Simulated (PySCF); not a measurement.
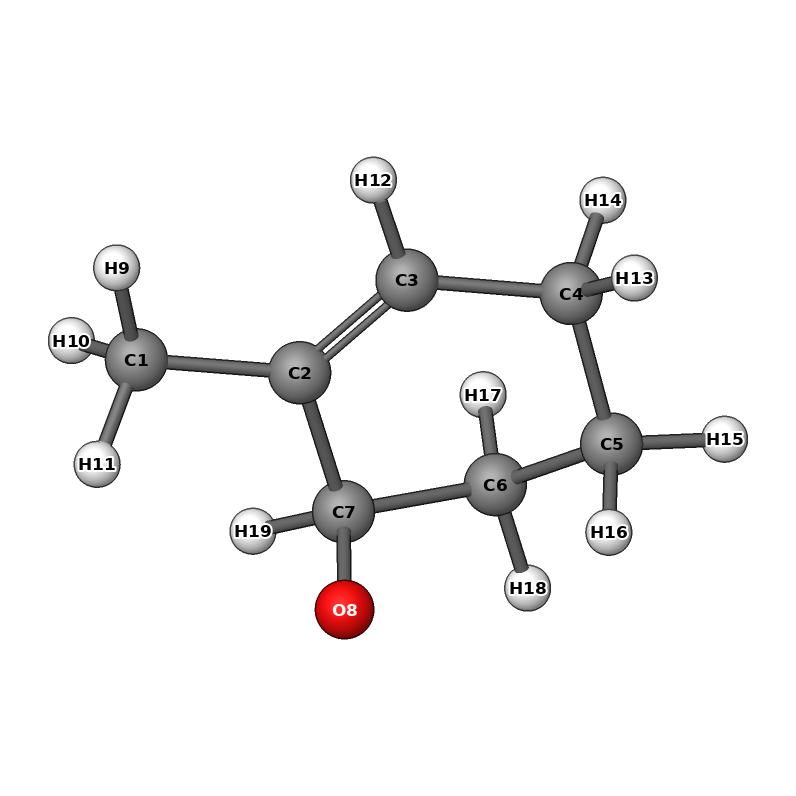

The questions are on Mulliken spin populations. The species is neutral and a spin doublet. The geometry was computed by an optimisation with GFN2-xTB. No frequency run is at hand to confirm it as a minimum. Level of theory: UKS B3LYP, pcH-1 on C H O, non-relativistic (PySCF 2.14.0).

Give the Mulliken spin populations atom by atom.

```csv
atom,value (e)
C1,0.00
C2,0.05
C3,0.17
C4,−0.01
C5,0.00
C6,0.00
C7,−0.03
O8,0.77
H9,0.00
H10,0.00
H11,0.00
H12,0.00
H13,0.01
H14,0.01
H15,0.00
H16,0.00
H17,0.00
H18,0.00
H19,0.03
```

Mulliken values depend strongly on the basis set.

Timing: the PySCF run behind this (19 atoms in its input) needed 85 s (wall time) on one thread of AMD EPYC 7B13, with a peak memory of 1.1 GiB. The host was shared, so the time is rough.
